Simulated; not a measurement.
# Hf2F: one candidate structure, part 2 of 4

Where does Hf2F go from the start given, AlB2 type (P6/mmm, No. 191)?

DFT PBE, scalar-relativistic, plane waves, PAW.

### Step 3. Coarse relaxation

Contents of input.yaml:

```yaml
crystal:
  lattice:
    - [3.6809971178, 0.0, 0.0]
    - [-1.8404985589, 3.1878370153, 0.0]
    - [0.0, 0.0, 3.9744985491]
  atoms:
    - { symbol: Hf, position: [0.3333333333, 0.6666666667, 0.5] }
    - { symbol: Hf, position: [0.6666666667, 0.3333333333, 0.5] }
    - { symbol: F, position: [0.0, 0.0, 0.0] }
basis:
  ecutwfc: 420
kpoints:
  mp_grid: { grid: [6, 6, 4] }
hamiltonian:
  xc: pbe
scf:
  occupations: { method: gaussian, width: 0.1 }
  lower_state_search: "off"
output:
  forces: true
  stress: true
  eigenvalues: true
relax:
  adjacent_minimum: "off"
  f_tol: 0.04
  max_steps: 70
  cell: { stress_tol: 0.4 }
```

On the command line:

```console
$ dft run input.yaml --threads 1 --pin off --max-ram 2560MiB --backend cpu --events-out ev --progress --plain --runs-dir out
```

What it wrote:

```text
Warning: RAYON_NUM_THREADS=1 ignored (pool sized by the plan → 1); use --threads N
Engine: dft, x86_64-unknown-linux-gnu
Pseudopotentials: kind: paw
Pseudopotential: Hf, paw, valence charge 26, recommended cutoff 420 eV (normal), Hf.paw
Pseudopotential: F, paw, valence charge 7, recommended cutoff 420 eV (normal), F.paw
Functional definition: PBE
  parameter kappa = 0.804
  parameter beta = 0.06672455060314922
  exchange = pbe_x(kappa = kappa, mu = beta*pi^2/3)
  correlation = pbe_c(beta = beta)
Crystal: 3 atoms, lattice volume = 46.638 Å³
Basis set: ecut = 420 eV, 901 PW (Γ), exchange–correlation on 50×50×54 points (8 copies of the dense FFT grid, shifted against one another)
Bands: 36, of which v1, the nominal top of the filled ones, is band 30 counted from 1 (29 counted from 0)
Symmetry: 24 space group operations
Space group: P6/mmm (ITA 191), of the structure as read, at distance tolerance 3.6e-5 Å
k-points: 21 of 144
Non-local potential: Hf, projectors of the file, l = 0: 3, l = 1: 2, l = 2: 2, l = 3: 3
Non-local potential: F, projectors of the file, l = 0: 2, l = 1: 2, l = 2: 1
PAW form: soft (Blöchl's): semilocal exchange-correlation on the pseudo side does not see the compensation charge
PAW one-centre angular grid: Hf, 590 points (default); XC on 64 Gauss nodes
PAW one-centre angular grid: F, 110 points (default); XC on 64 Gauss nodes
Initial density: superposition of atomic densities (neutral atoms: chi_scale 0, normalization atom), corrected by the library's trained network
Initial wavefunctions: pseudopotential atomic-orbital guess
Functional: x = pbe(κ = 0.804, μ = 0.2195149727645171), c = pbe(β = 0.06672455060314922)
SCF iter   1: F=—  HF=-32238.390294 eV  |F-HF|=—  |Δ(HF+E_count)|=         —  Δρ=2.44e-2  dr2=1.61e-1  ethr=1.77e-3  ⟨swp⟩=5.3  Hψ=3264  notcnv=0
preconditioner: auto → Kerker (q_TF=auto, 2.837 Å⁻¹)  [metal: Δε(μ)=0.048 eV  Ē_g=17.830 eV  σ=0.100 eV  W_gap=0.27  n_scr=20 (ndim 8)  ℏωp=40.3 eV  f_vac=0.000  D(μ)=5.32/eV (n_scr^D=70)]
SCF iter   2: F=—  HF=-32238.326794 eV  |F-HF|=—  |Δ(HF+E_count)|=   6.35e-2  Δρ=1.41e-2  dr2=6.26e-2  ethr=2.73e-4  ⟨swp⟩=2.0  Hψ=1161  notcnv=0  defer=12
SCF iter   3: F=—  HF=-32238.317200 eV  |F-HF|=—  |Δ(HF+E_count)|=   9.59e-3  Δρ=2.68e-3  dr2=5.72e-3  ethr=1.06e-4  ⟨swp⟩=2.3  Hψ=1108  notcnv=0  defer=12
SCF iter   4: F=—  HF=-32238.318318 eV  |F-HF|=—  |Δ(HF+E_count)|=   1.12e-3  Δρ=2.03e-3  dr2=3.17e-3  ethr=9.69e-6  ⟨swp⟩=2.1  Hψ=1245  notcnv=0  defer=12
SCF iter   5: F=—  HF=-32238.316173 eV  |F-HF|=—  |Δ(HF+E_count)|=   2.15e-3  Δρ=6.06e-4  dr2=1.69e-4  ethr=5.38e-6  ⟨swp⟩=2.0  Hψ=1337  notcnv=0  defer=12
SCF iter   6: F=—  HF=-32238.316202 eV  |F-HF|=—  |Δ(HF+E_count)|=   2.92e-5  Δρ=2.39e-4  dr2=4.62e-5  ethr=2.87e-7  ⟨swp⟩=2.0  Hψ=1343  notcnv=0  defer=12
SCF iter   7: F=—  HF=-32238.316178 eV  |F-HF|=—  |Δ(HF+E_count)|=   2.36e-5  Δρ=6.15e-5  dr2=2.31e-6  ethr=7.83e-8  ⟨swp⟩=2.1  Hψ=1170  notcnv=0  defer=12
SCF iter   8: F=—  HF=-32238.316179 eV  |F-HF|=—  |Δ(HF+E_count)|=   3.06e-7  Δρ=1.90e-5  dr2=2.16e-7  ethr=3.91e-9  ⟨swp⟩=2.3  Hψ=1339  notcnv=0  defer=12
SCF iter   9: F=-32238.316178 eV  HF=-32238.316178 eV  |F-HF|=1.12e-9  |Δ(HF+E_count)|=   1.43e-7  Δρ=6.32e-6  dr2=2.00e-8  ethr=1.69e-10  ⟨swp⟩=10.4  Hψ=3893  notcnv=0
SCF 1 converged in 9 iterations: F = -32238.316178 eV  dr2 = 2.00e-8
relax step   1: F+E_penalty+E_count = -32238.31617840 eV  Δ(F+E_penalty+E_count) = +0.000e0 eV  max|allowed force component| = 5.921e-16 eV/Å  Δτ_max = 0.0000 Å  P = +62.908 GPa  Ω = 46.638 Å³  (9 SCF iters, dr2 threshold 1.00e-7 eV, accepted)
Crystal: 3 atoms, lattice volume = 51.302 Å³
Basis set: ecut = 420 eV, 1021 PW (Γ), exchange–correlation on 50×50×54 points (8 copies of the dense FFT grid, shifted against one another)
Initial density: handed on by an earlier stage of this run
Initial wavefunctions: those handed on with the density
SCF iter   1: F=—  HF=-32241.016069 eV  |F-HF|=—  |Δ(HF+E_count)|=         —  Δρ=5.28e-2  dr2=2.48e0  ethr=3.10e-3  ⟨swp⟩=7.6  Hψ=3285  notcnv=0
preconditioner: auto → LDOS  [metal: Δε(μ)=0.014 eV  Ē_g=17.241 eV  σ=0.100 eV  W_gap=0.08  n_scr=20 (ndim 8)  ℏωp=38.4 eV  f_vac=0.066  D(μ)=4.80/eV (n_scr^D=70)  β→1.0]
SCF iter   2: F=—  HF=-32240.520363 eV  |F-HF|=—  |Δ(HF+E_count)|=   4.96e-1  Δρ=2.68e-2  dr2=3.60e-1  ethr=3.10e-3  ⟨swp⟩=2.0  Hψ=1039  notcnv=0  defer=24
SCF iter   3: F=—  HF=-32240.506032 eV  |F-HF|=—  |Δ(HF+E_count)|=   1.43e-2  Δρ=1.31e-2  dr2=1.46e-1  ethr=6.09e-4  ⟨swp⟩=2.1  Hψ=1569  notcnv=0  defer=22
SCF iter   4: F=—  HF=-32240.479765 eV  |F-HF|=—  |Δ(HF+E_count)|=   2.63e-2  Δρ=3.97e-3  dr2=6.74e-3  ethr=2.47e-4  ⟨swp⟩=2.0  Hψ=1340  notcnv=0  defer=24
SCF iter   5: F=—  HF=-32240.475199 eV  |F-HF|=—  |Δ(HF+E_count)|=   4.57e-3  Δρ=1.61e-3  dr2=7.44e-4  ethr=1.14e-5  ⟨swp⟩=2.1  Hψ=1502  notcnv=0  defer=24
SCF iter   6: F=—  HF=-32240.475620 eV  |F-HF|=—  |Δ(HF+E_count)|=   4.21e-4  Δρ=6.77e-4  dr2=1.06e-4  ethr=1.26e-6  ⟨swp⟩=2.0  Hψ=1255  notcnv=0  defer=24
SCF iter   7: F=—  HF=-32240.475694 eV  |F-HF|=—  |Δ(HF+E_count)|=   7.38e-5  Δρ=2.13e-4  dr2=1.17e-5  ethr=1.80e-7  ⟨swp⟩=2.0  Hψ=1271  notcnv=0  defer=24
SCF iter   8: F=—  HF=-32240.475698 eV  |F-HF|=—  |Δ(HF+E_count)|=   4.60e-6  Δρ=4.82e-5  dr2=8.47e-7  ethr=1.98e-8  ⟨swp⟩=2.2  Hψ=1106  notcnv=0  defer=24
SCF iter   9: F=-32240.475698 eV  HF=-32240.475698 eV  |F-HF|=1.23e-8  |Δ(HF+E_count)|=   2.72e-8  Δρ=9.22e-6  dr2=3.05e-8  ethr=5.08e-10  ⟨swp⟩=10.0  Hψ=3645  notcnv=0
SCF 2 converged in 9 iterations: F = -32240.475698 eV  dr2 = 3.05e-8
relax step   2: F+E_penalty+E_count = -32240.47569824 eV  Δ(F+E_penalty+E_count) = -2.160e0 eV  max|allowed force component| = 5.921e-16 eV/Å  Δτ_max = 0.0000 Å  P = +37.683 GPa  Ω = 51.302 Å³  energy of the carried Pulay correction = -2.209e-2 eV  (9 SCF iters, dr2 threshold 3.00e-7 eV, accepted)
Crystal: 3 atoms, lattice volume = 55.278 Å³
Basis set: ecut = 420 eV, 1105 PW (Γ), exchange–correlation on 50×50×54 points (8 copies of the dense FFT grid, shifted against one another)
SCF iter   1: F=—  HF=-32242.341361 eV  |F-HF|=—  |Δ(HF+E_count)|=         —  Δρ=4.44e-2  dr2=1.88e0  ethr=3.10e-3  ⟨swp⟩=7.2  Hψ=3234  notcnv=0
preconditioner: auto → Kerker (q_TF=auto, 2.758 Å⁻¹)  [metal: Δε(μ)=0.073 eV  Ē_g=16.837 eV  σ=0.100 eV  W_gap=0.38  n_scr=20 (ndim 8)  ℏωp=37.0 eV  f_vac=0.002  D(μ)=5.54/eV (n_scr^D=70)]
SCF iter   2: F=—  HF=-32242.039049 eV  |F-HF|=—  |Δ(HF+E_count)|=   3.02e-1  Δρ=1.97e-2  dr2=2.16e-1  ethr=3.10e-3  ⟨swp⟩=2.0  Hψ=1103  notcnv=0  defer=17
SCF iter   3: F=—  HF=-32241.992143 eV  |F-HF|=—  |Δ(HF+E_count)|=   4.69e-2  Δρ=1.06e-2  dr2=9.10e-2  ethr=3.65e-4  ⟨swp⟩=2.5  Hψ=1288  notcnv=0  defer=26
SCF iter   4: F=—  HF=-32241.969823 eV  |F-HF|=—  |Δ(HF+E_count)|=   2.23e-2  Δρ=3.21e-3  dr2=5.50e-3  ethr=1.54e-4  ⟨swp⟩=2.0  Hψ=1287  notcnv=0  defer=26
SCF iter   5: F=—  HF=-32241.966165 eV  |F-HF|=—  |Δ(HF+E_count)|=   3.66e-3  Δρ=2.17e-3  dr2=2.01e-3  ethr=9.31e-6  ⟨swp⟩=2.5  Hψ=1441  notcnv=0  defer=26
SCF iter   6: F=—  HF=-32241.966623 eV  |F-HF|=—  |Δ(HF+E_count)|=   4.58e-4  Δρ=8.54e-4  dr2=2.40e-4  ethr=3.41e-6  ⟨swp⟩=2.0  Hψ=1246  notcnv=0  defer=26
SCF iter   7: F=—  HF=-32241.966503 eV  |F-HF|=—  |Δ(HF+E_count)|=   1.21e-4  Δρ=1.53e-4  dr2=8.30e-6  ethr=4.06e-7  ⟨swp⟩=2.0  Hψ=1316  notcnv=0  defer=26
SCF iter   8: F=—  HF=-32241.966508 eV  |F-HF|=—  |Δ(HF+E_count)|=   5.66e-6  Δρ=1.24e-4  dr2=4.77e-6  ethr=1.41e-8  ⟨swp⟩=2.0  Hψ=1302  notcnv=0  defer=26
SCF iter   9: F=-32241.966507 eV  HF=-32241.966508 eV  |F-HF|=7.37e-8  |Δ(HF+E_count)|=   7.30e-7  Δρ=2.20e-5  dr2=1.58e-7  ethr=5.08e-10  ⟨swp⟩=9.8  Hψ=4048  notcnv=0
SCF 3 converged in 9 iterations: F = -32241.966507 eV  dr2 = 1.58e-7
relax step   3: F+E_penalty+E_count = -32241.96650746 eV  Δ(F+E_penalty+E_count) = -1.491e0 eV  max|allowed force component| = 2.220e-16 eV/Å  Δτ_max = 0.0000 Å  P = +24.099 GPa  Ω = 55.278 Å³  energy of the carried Pulay correction = -4.058e-2 eV  (9 SCF iters, dr2 threshold 3.00e-7 eV, accepted)
[... from here on, the SCF cycles and remarks between the steps are left out ...]
relax step   4: F+E_penalty+E_count = -32243.16016068 eV  Δ(F+E_penalty+E_count) = -1.194e0 eV  max|allowed force component| = 3.207e-16 eV/Å  Δτ_max = 0.0000 Å  P = +17.716 GPa  Ω = 58.775 Å³  energy of the carried Pulay correction = -5.649e-2 eV  (9 SCF iters, dr2 threshold 3.00e-7 eV, accepted)
relax step   5: F+E_penalty+E_count = -32244.19146517 eV  Δ(F+E_penalty+E_count) = -1.031e0 eV  max|allowed force component| = 1.480e-16 eV/Å  Δτ_max = 0.0000 Å  P = +6.169 GPa  Ω = 61.387 Å³  energy of the carried Pulay correction = -6.922e-2 eV  (8 SCF iters, dr2 threshold 3.00e-7 eV, accepted)
relax step   6: F+E_penalty+E_count = -32244.82531606 eV  Δ(F+E_penalty+E_count) = -6.339e-1 eV  max|allowed force component| = 1.480e-16 eV/Å  Δτ_max = 0.0000 Å  P = +0.434 GPa  Ω = 60.727 Å³  energy of the carried Pulay correction = -7.005e-2 eV  (9 SCF iters, dr2 threshold 3.00e-7 eV, accepted)
relax step   7: F+E_penalty+E_count = -32245.30285150 eV  Δ(F+E_penalty+E_count) = -4.775e-1 eV  max|allowed force component| = 3.701e-17 eV/Å  Δτ_max = 0.0000 Å  P = -1.265 GPa  Ω = 58.673 Å³  energy of the carried Pulay correction = -6.528e-2 eV  (9 SCF iters, dr2 threshold 3.00e-7 eV, accepted)
relax step   8: F+E_penalty+E_count = -32245.68336175 eV  Δ(F+E_penalty+E_count) = -3.805e-1 eV  max|allowed force component| = 7.093e-17 eV/Å  Δτ_max = 0.0000 Å  P = -1.615 GPa  Ω = 56.165 Å³  energy of the carried Pulay correction = -5.823e-2 eV  (9 SCF iters, dr2 threshold 3.00e-7 eV, accepted)
relax step   9: F+E_penalty+E_count = -32245.93771285 eV  Δ(F+E_penalty+E_count) = -2.544e-1 eV  max|allowed force component| = 1.141e-16 eV/Å  Δτ_max = 0.0000 Å  P = +0.799 GPa  Ω = 53.385 Å³  energy of the carried Pulay correction = -4.951e-2 eV  (9 SCF iters, dr2 threshold 3.00e-7 eV, accepted)
relax step  10: F+E_penalty+E_count = -32245.96397809 eV  Δ(F+E_penalty+E_count) = -2.627e-2 eV  max|allowed force component| = 8.018e-17 eV/Å  Δτ_max = 0.0000 Å  P = +2.469 GPa  Ω = 51.868 Å³  energy of the carried Pulay correction = -4.470e-2 eV  (9 SCF iters, dr2 threshold 3.00e-7 eV, accepted)
relax step  11: F+E_penalty+E_count = -32245.96950419 eV  Δ(F+E_penalty+E_count) = -5.526e-3 eV  max|allowed force component| = 7.401e-17 eV/Å  Δτ_max = 0.0000 Å  P = -0.569 GPa  Ω = 53.013 Å³  energy of the carried Pulay correction = -4.920e-2 eV  (8 SCF iters, dr2 threshold 3.00e-7 eV, accepted)
relax step  12: F+E_penalty+E_count = -32245.97052607 eV  Δ(F+E_penalty+E_count) = -1.022e-3 eV  max|allowed force component| = 9.252e-17 eV/Å  Δτ_max = 0.0000 Å  P = +0.041 GPa  Ω = 52.860 Å³  energy of the carried Pulay correction = -4.851e-2 eV  (7 SCF iters, dr2 threshold 3.00e-7 eV, accepted)
relax step  13: F+E_penalty+E_count = -32246.76639258 eV  Δ(F+E_penalty+E_count) = -7.959e-1 eV  max|allowed force component| = 7.401e-17 eV/Å  Δτ_max = 0.0000 Å  P = +14.295 GPa  Ω = 52.860 Å³  stress off target by 2.08e1 GPa  SCF on the basis re-selected at this cell (its energy is not comparable with the rows above)  (10 SCF iters)
relax step  14: F+E_penalty+E_count = -32247.08301726 eV  Δ(F+E_penalty+E_count) = -3.166e-1 eV  max|allowed force component| = 3.392e-17 eV/Å  Δτ_max = 0.0000 Å  P = +8.089 GPa  Ω = 55.940 Å³  energy of the carried Pulay correction = -7.438e-3 eV  (9 SCF iters, dr2 threshold 3.00e-7 eV, accepted)
relax step  15: F+E_penalty+E_count = -32247.23936873 eV  Δ(F+E_penalty+E_count) = -1.564e-1 eV  max|allowed force component| = 3.701e-17 eV/Å  Δτ_max = 0.0000 Å  P = +0.635 GPa  Ω = 61.090 Å³  energy of the carried Pulay correction = -2.731e-2 eV  (8 SCF iters, dr2 threshold 3.00e-7 eV, accepted)
relax step  16: F+E_penalty+E_count = -32247.25304644 eV  Δ(F+E_penalty+E_count) = -1.368e-2 eV  max|allowed force component| = 2.005e-17 eV/Å  Δτ_max = 0.0000 Å  P = +0.239 GPa  Ω = 61.542 Å³  energy of the carried Pulay correction = -2.918e-2 eV  (8 SCF iters, dr2 threshold 3.00e-7 eV, accepted)
relax step  17: F+E_penalty+E_count = -32247.29623847 eV  Δ(F+E_penalty+E_count) = -4.319e-2 eV  max|allowed force component| = 1.850e-17 eV/Å  Δτ_max = 0.0000 Å  P = +0.856 GPa  Ω = 61.542 Å³  stress off target by 1.11e0 GPa  SCF on the basis re-selected at this cell (its energy is not comparable with the rows above)  (8 SCF iters)
relax step  18: F+E_penalty+E_count = -32247.29773701 eV  Δ(F+E_penalty+E_count) = -1.499e-3 eV  max|allowed force component| = 1.696e-17 eV/Å  Δτ_max = 0.0000 Å  P = +0.127 GPa  Ω = 62.252 Å³  energy of the carried Pulay correction = -1.100e-3 eV  (8 SCF iters, dr2 threshold 3.00e-7 eV, accepted)
iter 1 solved again at ethr=1.19e-8 eV; its pass at ethr=3.10e-3 eV (dr2=7.02e-6 eV) is discarded
SCF iter   1: F=—  HF=-32247.298905 eV  |F-HF|=—  |Δ(HF+E_count)|=         —  Δρ=8.34e-5  dr2=6.85e-7  ethr=1.19e-8  ⟨swp⟩=4.0  Hψ=5022  notcnv=0
preconditioner: auto → Resta (q_TF=auto, 2.704 Å⁻¹)  ε∞=5.4  [insulator: Δε(μ)=0.109 eV  Ē_g=16.557 eV  σ=0.100 eV  W_gap=0.51  n_scr=26 (ndim 8)  ℏωp=34.9 eV  f_vac=0.004  D(μ)=2.87/eV (n_scr^D=32)  ε∞_Penn≈5.4]
SCF iter   2: F=—  HF=-32247.298892 eV  |F-HF|=—  |Δ(HF+E_count)|=   1.30e-5  Δρ=3.76e-5  dr2=1.25e-7  ethr=1.16e-9  ⟨swp⟩=2.3  Hψ=1241  notcnv=0
SCF iter   3: F=—  HF=-32247.298892 eV  |F-HF|=—  |Δ(HF+E_count)|=   6.67e-7  Δρ=1.24e-5  dr2=2.33e-8  ethr=2.11e-10  ⟨swp⟩=2.0  Hψ=1209  notcnv=0
SCF iter   4: F=—  HF=-32247.298892 eV  |F-HF|=—  |Δ(HF+E_count)|=   7.17e-8  Δρ=3.76e-6  dr2=4.39e-9  ethr=3.94e-11  ⟨swp⟩=2.0  Hψ=1170  notcnv=0
iter 5 did not close the SCF: its close was put off for the readings that it lacked (scf_convergence_deferred on its scf_iter line)
SCF iter   5: F=-32247.298892 eV  HF=-32247.298892 eV  |F-HF|=2.58e-10  |Δ(HF+E_count)|=   4.38e-9  Δρ=8.67e-7  dr2=5.68e-10  ethr=7.45e-12  ⟨swp⟩=2.0  Hψ=1190  notcnv=0
SCF iter   6: F=-32247.298892 eV  HF=-32247.298892 eV  |F-HF|=7.28e-12  |Δ(HF+E_count)|=  3.38e-10  Δρ=2.05e-7  dr2=1.80e-11  ethr=1.00e-12  ⟨swp⟩=3.6  Hψ=2885  notcnv=0
SCF 19 converged in 6 iterations: F = -32247.298892 eV  dr2 = 1.80e-11
relax step  19: F+E_penalty+E_count = -32247.29889232 eV  Δ(F+E_penalty+E_count) = -1.155e-3 eV  max|allowed force component| = 2.159e-17 eV/Å  Δτ_max = 0.0000 Å  P = +0.133 GPa  Ω = 62.252 Å³  stress off target by 1.40e-1 GPa  SCF on the basis re-selected at this cell (its energy is not comparable with the rows above)  (6 SCF iters)
basis re-selected at this cell: Δ(F+E_penalty+E_count) = -1.155e-3 eV, ΔP = +0.007 GPa vs the last step (what re-selecting the basis moved, of the pressure what is left beyond the Pulay correction that the steps carried, after the strain that the cell walked since its last selection, with what the two solves' SCF thresholds leave and, on support functions, any second-order correction that the steps lacked; it is no measure of the basis error at this ecutwfc). This SCF's stress stands 1.40e-1 GPa from its target on what of the cell is left free (relax.cell.stress_tol is 4.00e-1 GPa) and its largest allowed force component is 2.16e-17 eV/Å (relax.f_tol is 4.00e-2 eV/Å): within both
SCF converged after 6 iterations
Free energy (F): -32247.298892 eV
Harris-Foulkes:  -32247.298892 eV  (|F-HF|=7.28e-12)
Internal energy: -32247.284522 eV  (E = F + TS)
E sigma→0 (E₀):  -32247.291707 eV
Entropy (-TS):   -0.014370 eV (-4.790 meV/atom)
Fermi energy:    14.030775 eV
--- Per-component energies (eV) ---
  E_band       = -195.552415
  E_kinetic    = 1055.175263
  E_local      = -12276.838109  (includes V_loc(G=0)·N_el)
  E_nonlocal   = -2414.843963
  E_hartree    = 5649.229656
  E_xc         = -679.078871
  E_vxc        = -633.113616  (∫ρ·V_xc dr)
  E_paw        = -14056.264981  (= ΣΔE_a)
  E_vpaw       = 2775.606286  (= ΣTr[D̂ρ^β])
  E_aug_tail   = 0.002013  (compensation charges beyond the density's cutoff)
  E_ewald      = -9524.665530
  E_smearing   = -0.014370  (= −TS)
  E_closure    = -0.000000  (closes the sum)
  Σ components = -32247.298892   (vs F -32247.298892, Δ=0.00e0)
--- Forces (eV/Å), atoms counted from 1 ---
  atom   1  Hf     0.00000000     0.00000000     0.00000000
  atom   2  Hf    -0.00000000    -0.00000000     0.00000000
  atom   3  F      0.00000000     0.00000000     0.00000000
  max |Σ_I F_I| component: 4.63e-18 eV/Å
--- Stress (GPa, compression-positive) ---
        0.139882       0.000000       0.000000
        0.000000       0.139882       0.000000
        0.000000       0.000000       0.120514
  P = ⅓ Tr σ = 0.1334 GPa (1.334 kbar)
--- Band table (eV; the first three rows and the last of 21) ---
  k-point 0: bands = ["-48.0004", "-47.9160", "-16.9432", "-16.9432", "-16.3592", "-16.3592", "-16.0658", "-15.9547", "-7.8294", "2.0520", "2.0520", "2.0560", "2.0653", "2.0828", "2.0828", "2.1160", "2.1160", "2.1295", "2.1295", "2.1439", "2.1470", "2.1477", "2.1791", "8.9591", "9.9391", "9.9391", "11.7347", "12.6021", "12.7976", "14.3985", "14.3985", "15.8404", "15.8404", "18.3120", "18.3120", "20.1630"]
  k-point 1: bands = ["-47.9540", "-47.8709", "-16.8645", "-16.8645", "-16.7192", "-16.5718", "-16.2954", "-16.2954", "-7.7094", "2.0583", "2.0676", "2.0824", "2.0889", "2.0889", "2.1038", "2.1038", "2.1139", "2.1148", "2.1148", "2.1212", "2.1212", "2.1445", "2.1479", "9.9449", "10.2311", "10.2311", "11.6495", "13.6666", "13.6666", "14.6034", "15.9287", "15.9287", "16.0213", "16.1743", "16.1743", "17.7426"]
  k-point 2: bands = ["-47.9071", "-47.8253", "-17.3199", "-17.1433", "-16.7844", "-16.7844", "-16.2308", "-16.2308", "-7.5861", "2.0319", "2.0605", "2.0657", "2.0699", "2.0889", "2.0889", "2.1047", "2.1047", "2.1331", "2.1331", "2.1452", "2.1488", "2.1581", "2.1581", "9.5398", "10.5437", "10.5437", "12.4357", "12.4357", "13.5528", "15.8124", "15.9201", "15.9201", "16.1529", "16.1529", "16.2864", "16.2864"]
  k-point 20: bands = ["-47.8663", "-47.8663", "-17.2317", "-17.2317", "-16.8482", "-16.5116", "-16.5116", "-16.1621", "-7.5900", "2.0437", "2.0437", "2.0753", "2.0987", "2.0987", "2.1025", "2.1025", "2.1056", "2.1056", "2.1213", "2.1298", "2.1535", "2.1535", "2.1621", "9.8635", "10.3285", "10.3285", "11.9366", "13.9061", "13.9061", "14.4124", "14.4124", "14.6038", "16.5794", "18.2241", "18.2241", "20.0696"]
--- Relaxed structure (16 steps of the walk, 16 accepted, 3 SCFs on fresh bases) ---
  F+E_penalty+E_count = -32247.29889232 eV   max|allowed force component| = 2.159e-17 eV/Å   (the final SCF, on the basis selected at the relaxed cell)
  cell:  # Å, volume = 62.2518 Å³
    - [5.063888246529348, 5.25202420410593e-34, 0.0]
    - [-2.531944123264674, 4.385455863419851, 0.0]
    - [0.0, 0.0, 2.803195139949267]
  atoms:
    - { symbol: Hf, position: [0.33333333333333337, 0.6666666666666667, 0.5] }
    - { symbol: Hf, position: [0.6666666666666667, 0.33333333333333337, 0.5] }
    - { symbol: F, position: [-2.587535846413288e-35, 1.510373597483325e-35, 0.0] }
```

Wall time 56 s (1 thread of Intel Xeon 6975P-C (Granite Rapids), shared host); peak memory 0.39 GiB.

The steps of the relaxation:

```csv
step,energy from step 1 (eV/cell),largest force component (eV/Å),pressure (GPa),volume (Å³)
1,0.0000,0.0000,62.91,46.64
2,-2.1595,0.0000,37.68,51.30
3,-3.6503,0.0000,24.10,55.28
4,-4.8440,0.0000,17.72,58.78
5,-5.8753,0.0000,6.17,61.39
6,-6.5091,0.0000,0.43,60.73
7,-6.9867,0.0000,-1.27,58.67
8,-7.3672,0.0000,-1.62,56.17
9,-7.6215,0.0000,0.80,53.39
10,-7.6478,0.0000,2.47,51.87
11,-7.6533,0.0000,-0.57,53.01
12,-7.6543,0.0000,0.04,52.86
13,-8.4502,0.0000,14.30,52.86
14,-8.7668,0.0000,8.09,55.94
15,-8.9232,0.0000,0.63,61.09
16,-8.9369,0.0000,0.24,61.54
17,-8.9801,0.0000,0.86,61.54
18,-8.9816,0.0000,0.13,62.25
19,-8.9827,0.0000,0.13,62.25
```

Step 1 is the start. Steps 13, 17, 19 each repeat the geometry before them on a plane-wave basis chosen anew, so the energy can jump there without any move.

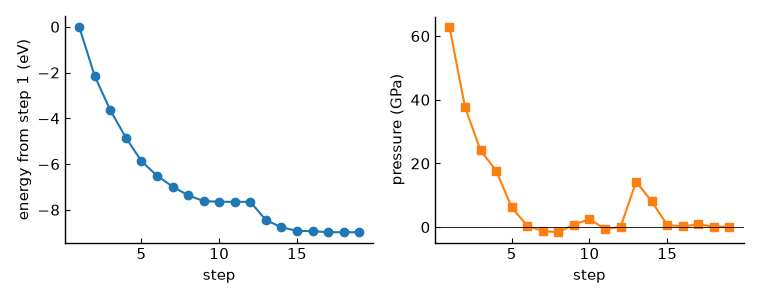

Energy and pressure along the relaxation.

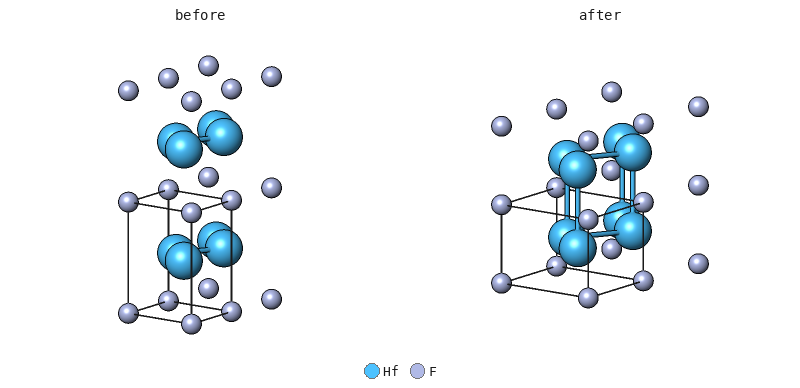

Before and after, at one scale.

|  | before | after | change |
| --- | --- | --- | --- |
| a (Å) | 3.681 | 5.064 | +37.6 % |
| b (Å) | 3.681 | 5.064 | +37.6 % |
| c (Å) | 3.974 | 2.803 | -29.5 % |
| volume (Å³/atom) | 15.55 | 20.75 | +33.5 % |
| shortest distance (Å) | 2.125 | 2.803 | +31.9 % |
| space group (0.01 Å) | P6/mmm | P6/mmm | same |

The run keeps the 24 symmetry operations of the start, so it could not have lowered the symmetry.

(Continued in part 3 of 4.)
